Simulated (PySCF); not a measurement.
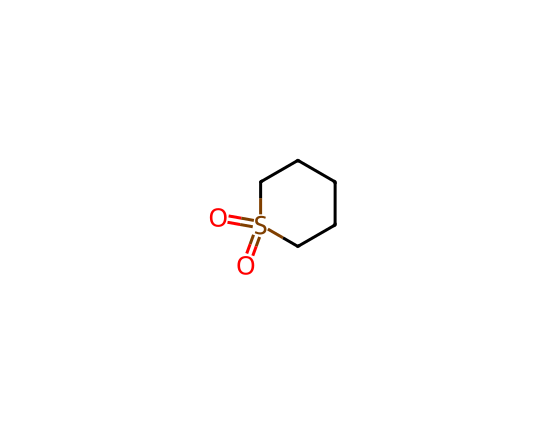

Figure made from data computed with PySCF.

Skeletal drawing of a molecule.

Give its SMILES.

Answer. O=S1(=O)CCCCC1

Give the formula, hydrogens included.

Answer. C5H10O2S.

An optimisation with PBE0-D3(BJ)/def2-SVP gave a structure of which point group?

Answer. Cs.

Timing: the PBE0-D3(BJ)/def2-SVP geometry optimisation behind this (18 atoms in its input) took 4.7 min of wall time on one thread (processor not recorded).
